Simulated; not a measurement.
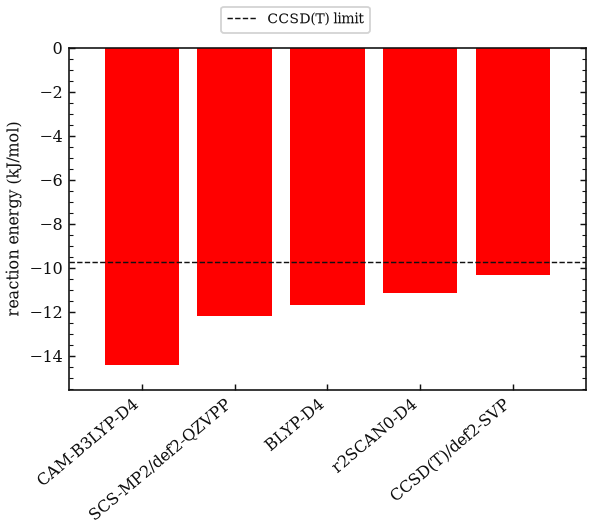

Electronic reaction energy of Si₃NH₆Br ([SiH3]N([SiH3])[Si]Br) [singlet] + C₂H₇N (CNC) → C₂H₆BrNSi (CN(C)[Si]Br) [singlet] + Si₂NH₇ ([SiH3]N[SiH3]) (SMILES in brackets) at several levels (functionals in def2-TZVPP unless a basis is named), isolated molecules at PBE0-D4 triple-zeta geometries, minima by their frequencies, no zero-point or thermal terms. The line is frozen-core CCSD(T) at the basis limit (MP2 extrapolated from triple and quadruple zeta, plus CCSD(T) less MP2 in a smaller set). The distance of SCS-MP2/def2-QZVPP and CCSD(T)/def2-SVP to the limit includes basis error.

**What do zero-point energy and temperature add?**

Zero-point change −2.5 kJ/mol; at 298.15 K and 1 bar the CCSD(T) limit plus thermal terms gives an enthalpy of reaction of −11.3 and a free energy of −19.0 kJ/mol (harmonic PBE0-D4 modes, ideal gas).

**What range do the values span, the line included?**

From −14.4 kJ/mol (CAM-B3LYP-D4) to −9.7 kJ/mol (CCSD(T) limit).

Known limits of this run: no scalar relativity up to krypton; outer-core shells are correlated without core-valence functions, which makes the correlated values less sure; one conformer of each flexible molecule.
